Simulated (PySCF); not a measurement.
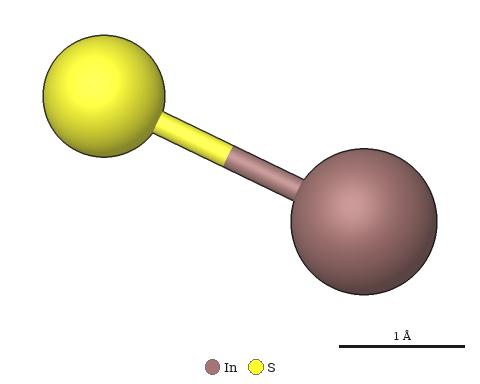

A diatomic species, drawn at its CCSD(T)/STO-3G (UHF) bond length. Charge +1, triplet. Singly occupied orbitals: π↑ σ↑. Program: PySCF 2.14.0; non-relativistic.

Give the equilibrium distance and the harmonic wavenumber with CCSD(T)/STO-3G (UHF); HF/STO-3G (UHF); M06-L/STO-3G (UKS); MP2/STO-3G (UHF); PBE/STO-3G (UKS); PBE0/STO-3G (UKS); PBEsol/STO-3G (UKS); SCS-MP2/STO-3G (UHF).

The species is InS(+).

```json
{"level": "CCSD(T)/STO-3G (UHF)", "r_e (Å)": "2.316", "ω_e (cm⁻¹)": "329"}
{"level": "HF/STO-3G (UHF)", "r_e (Å)": "2.318", "ω_e (cm⁻¹)": "317"}
{"level": "M06-L/STO-3G (UKS)", "r_e (Å)": "2.186", "ω_e (cm⁻¹)": "403"}
{"level": "MP2/STO-3G (UHF)", "r_e (Å)": "2.284", "ω_e (cm⁻¹)": "358"}
{"level": "PBE/STO-3G (UKS)", "r_e (Å)": "2.171", "ω_e (cm⁻¹)": "399"}
{"level": "PBE0/STO-3G (UKS)", "r_e (Å)": "2.207", "ω_e (cm⁻¹)": "380"}
{"level": "PBEsol/STO-3G (UKS)", "r_e (Å)": "2.149", "ω_e (cm⁻¹)": "413"}
{"level": "SCS-MP2/STO-3G (UHF)", "r_e (Å)": "2.292", "ω_e (cm⁻¹)": "349"}
```

The run warned: fragment energies failed.
